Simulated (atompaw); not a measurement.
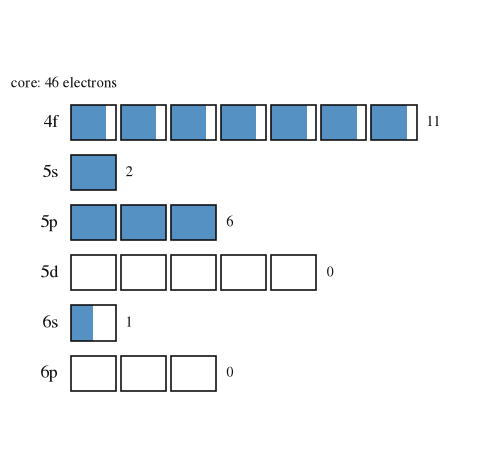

*The valence shells of the reference configuration: a box for each of the 2l + 1 orbitals, shaded by the share of the shell that is filled, with the electron count at the right.*

## Run report: Ho, pseudopotential generation

Holmium (Ho, Z = 67), core [Kr] 4d10, reference valence 4f11 5s2 5p6 5d0 6s1 6p0 (an ion of charge +1), valence charge 21. Computed at this level: PAW (atompaw) potential, PBEsol, scalar-relativistic, made with atompaw 4.2.0.5.

## The input
```
Ho 67
GGA-PBESOL scalarrelativistic loggrid 2001 logderivrange -6 5 276
6 6 5 4 0 0
6 0 1
6 1 0
5 2 0
4 3 11
0 0 0
c
c
c
c
v
v
c
c
c
v
v
c
c
v
v
3
2.95 2.95 2.20 2.50
n
n
y
2.05
n
y
-0.15
n
custom polynom2 7 10 vanderbiltortho sinc
4 0.5 troulliermartins
1.75
2.95
2.45
2.45
2.95
2.95
1.00
1.00
```

The lines that ask for output files, and the closing END, are left off the end of the input.

Command:
```bash
atompaw < Ho.input > Ho.log
```

## Log
```
 Completed calculations for Ho (AE)

 Exchange-correlation type: GGA, Perdew-Burke-Ernzerhof modified (PBEsol)

 Radial integration grid is logarithmic
 r0 =   1.0133651E-04 h =   6.7895459E-03   n =      2001 rmax =   8.0000000E+01

 Scalar relativistic calculation

 AEatom converged in  45 iterations
   nz     =  67.00
   delta  =       3.324372723356E-17

 All Electron Orbital energies:
  n  l      occupancy      energy
  1  0      2.0000000E+00 -4.0780888E+03
  2  0      2.0000000E+00 -6.8254294E+02
  3  0      2.0000000E+00 -1.5279422E+02
  4  0      2.0000000E+00 -3.0542818E+01
  5  0      2.0000000E+00 -4.1902545E+00
  6  0      1.0000000E+00 -6.5712979E-01
  2  1      6.0000000E+00 -6.0476595E+02
  3  1      6.0000000E+00 -1.2903177E+02
  4  1      6.0000000E+00 -2.2723409E+01
  5  1      6.0000000E+00 -2.3867927E+00
  6  1      0.0000000E+00 -3.9785128E-01
  3  2      1.0000000E+01 -9.8880815E+01
  4  2      1.0000000E+01 -1.2166676E+01
  5  2      0.0000000E+00 -4.9844044E-01
  4  3      1.1000000E+01 -7.1342769E-01

 Total energy
   Total                    :   -25224.03022435790626

 ---
 Completed calculations for Ho (SC)

 Exchange-correlation type: GGA, Perdew-Burke-Ernzerhof modified (PBEsol)

 Radial integration grid is logarithmic
 r0 =   1.0133651E-04 h =   6.7895459E-03   n =      2001 rmax =   8.0000000E+01

 Scalar relativistic calculation

 SCatom converged in   1 iterations
   nz     =  67.00
   delta  =       3.010083905112E-17

 Valence Electron Orbital energies:
  n  l      occupancy      energy
   5  0      2.0000000E+00 -4.1902545E+00
   6  0      1.0000000E+00 -6.5712979E-01
   5  1      6.0000000E+00 -2.3867927E+00
   6  1      0.0000000E+00 -3.9785128E-01
   5  2      0.0000000E+00 -4.9844044E-01
   4  3      1.1000000E+01 -7.1342769E-01

 Total energy
   Total                    :   -25224.03022435617095
   Valence                  :     -820.97543184520498

 PAW parameters:
       lmax =            3
         rc =    2.9513841783729271
        irc =         1515
   rc_shape =    2.9513841783729271
    rc_vloc =    2.2040843455735168
    rc_core =    2.5075823852420571
   Vloc: Norm-conserving Troullier-Martins with l= 4;e=   5.0000E-01
   Projector type: improved polynomial pseudization + Vanderbilt ortho.
   Sinc^2 compensation charge shape zeroed at rc

 Number of basis functions     8
 No.   n  nodes  l      Energy         Cp coeff         Occ
  1    5    4    0   -0.4190255E+01  0.3809494E+00  0.2000000E+01
  2    6    5    0   -0.6571298E+00  0.3341324E+01  0.1000000E+01
  3    5    3    1   -0.2386793E+01  0.1410873E+01  0.6000000E+01
  4    6    4    1   -0.3978513E+00 -0.5852007E+01  0.0000000E+00
  5    5    2    2   -0.4984404E+00  0.8779000E+01  0.0000000E+00
  6  999    3    2    0.2050000E+01 -0.1241688E+01  0.0000000E+00
  7    4    0    3   -0.7134277E+00  0.9385522E+02  0.1100000E+02
  8  999    1    3   -0.1500000E+00  0.3245382E+03  0.0000000E+00

 Eigenvalues of overlap operator (in the basis of projectors):
    1        2.19729391E-01
    2        1.60230747E+00
    3        2.63026809E+00
    4        5.42486244E+01
    5        6.73376585E+01
    6        1.28744815E+03
    7        6.82966518E+03
    8        1.13997931E+04

 Orbital leakage outside PAW augmentation regions
   orb  is_core?  %out_of_sphere
   1 0    T           0.00
   2 0    T           0.00
   3 0    T           0.00
   4 0    T           0.00
   5 0    F           0.24
   6 0    F          70.47
   2 1    T           0.00
   3 1    T           0.00
   4 1    T           0.00
   5 1    F           1.76
   6 1    F          89.66
   3 2    T           0.00
   4 2    T           0.00
   5 2    F          37.30
   4 3    F           0.75

 Summary of PAW energies
   Total valence energy     :   -820.97544477705821
   Smooth energy            :    333.63193923795541
   One center               :  -1154.60738401501362
   Smooth kinetic           :    391.04341578603527
   Vloc energy              :    -46.50816804592473
   Smooth exch-corr         :    -12.61041916642567
   One-center xc            :   -519.37160518442693
```

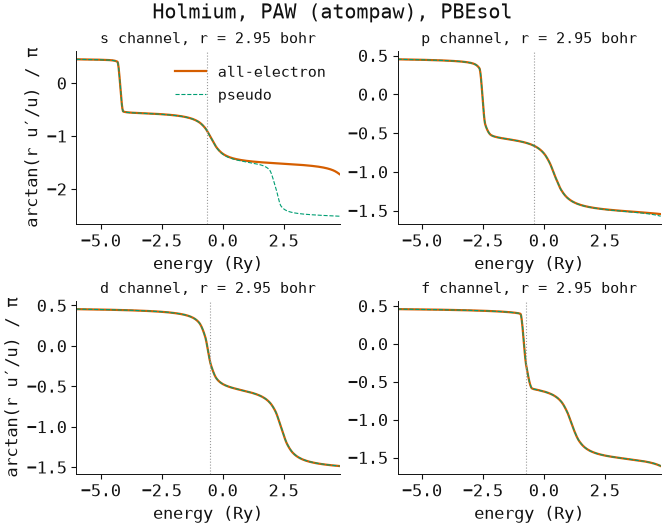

*Unwrapped phase arctan(r u′/u) in units of π against energy, all-electron (solid) and pseudo (dashed); the pseudo phase is matched to the all-electron one at the reference energy. Here u = r R(r). A near-vertical step is a level narrower than the spacing of the points behind the curves. The dotted line marks the reference energy of the channel.*

- Range over which the phases agree within 0.05 rad: s: up to about 0.7 Ry; p: up to about 4.5 Ry; d: over the whole range drawn; f: over the whole range drawn.
- First channel to depart above its reference energy: the s channel: its phase error passes 0.05 rad 1.3 Ry above its reference energy, against 4.9 Ry for p. In the spherical-Bessel test 4f stands at −0.074 Ry at the top cutoff of 400 Ry against −0.713 Ry all-electron. The 4f pseudo-wave changes sign at least 2 times inside its radius, so the potential is too hard for plane waves up to 400 Ry. No cutoff can be given, and the search for ghost states has no verdict.

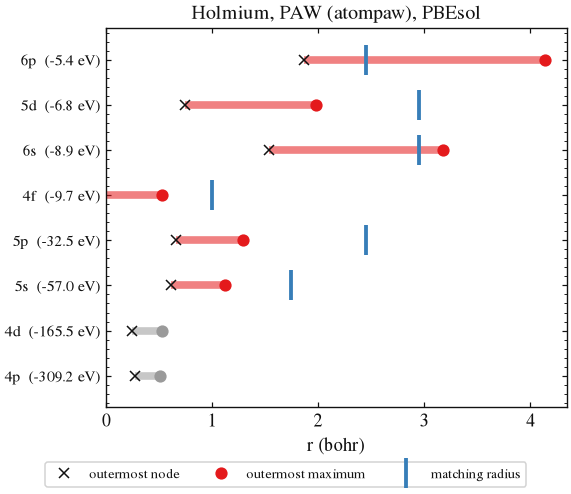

*Outer shells of the all-electron reference atom: each bar runs from the outermost node (or the nucleus) to the outermost maximum of u(r); the tick is the radius chosen for the pseudo-wave. Shells without a tick have no pseudo-wave of their own. Levels, nodes and maxima are from ld1.x, scalar-relativistic.*

- Radii against the shells: 5s: 1.75 bohr, outside the maximum; 5p: 2.45 bohr, outside the maximum; 4f: 1.00 bohr, outside the maximum; 6s: 2.95 bohr, between node and maximum; 5d: 2.95 bohr, outside the maximum; 6p: 2.45 bohr, between node and maximum.

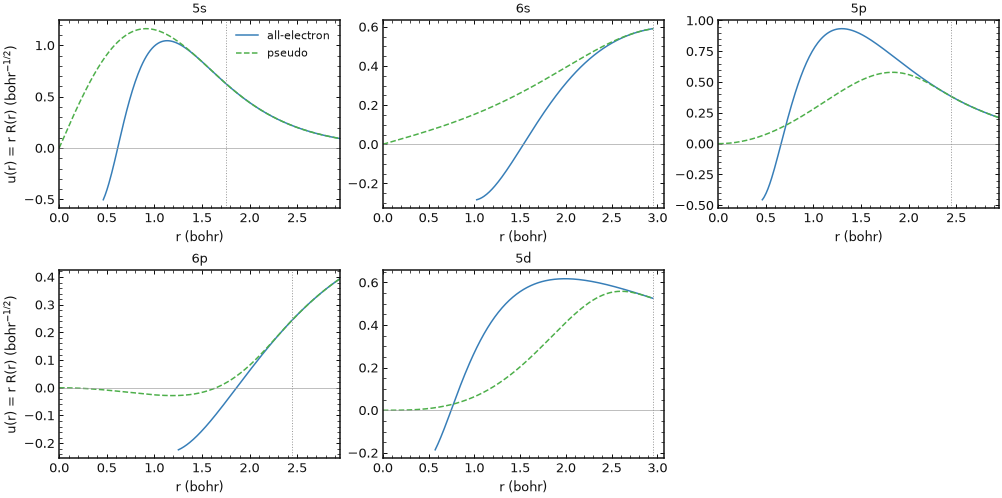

*Pseudo-waves (dashed) against the all-electron radial functions (solid). Dotted lines mark the matching radii. The innermost oscillations of some all-electron curves aren't drawn. Not drawn: 4f (its pseudo-wave changes sign at least 2 times, faster than the stored points follow).*

Pseudo-waves: 5s has no node; 6s has no node; 5p has no node; 6p has a node at about 1.6 bohr; 5d has no node. A node in 6p is allowed, since a lower shell of the same l is also in the valence. 6s has no node although a lower shell of the same l is in the valence; a PAW or ultrasoft set allows that, since orthogonality runs through the overlap operator.

## Summary

- outcome: generated; the Bessel test doesn't meet the 4f level
- lowest eigenvalue of the overlap operator S in a Bessel basis (separate test): 0.34 (s channel)
- overlap eigenvalues printed by atompaw (projector basis): 0.22, 1.6, 2.63, 54.2, 67.3, 1.29e+03, 6.83e+03, 1.14e+04
- share of each valence orbital outside the PAW sphere: 5s 0 %, 6s 70 %, 5p 2 %, 6p 90 %, 5d 37 %, 4f 1 %
- range over which the phases arctan(r u′/u) at the test radius agree within 0.05 rad (a looser test near the poles than one of phase shifts): s: up to about 0.7 Ry; p: up to about 4.5 Ry; d: over the whole range computed; f: over the whole range computed
- valence energy, all-electron and PAW: −820.9754 and −820.9754 Ry
- hardware: 1 CPU thread, shared host
- wall time: 26 s

## Notes

The scattering phases part by more than π/2 and stay apart in s from about 2.2 Ry: a level there is either far displaced or one that only the pseudo-atom has. In the spherical-Bessel test 4f stands at −0.074 Ry at the top cutoff of 400 Ry against −0.713 Ry all-electron. The 4f pseudo-wave changes sign at least 2 times inside its radius, so the potential is too hard for plane waves up to 400 Ry. No cutoff can be given, and the search for ghost states has no verdict.
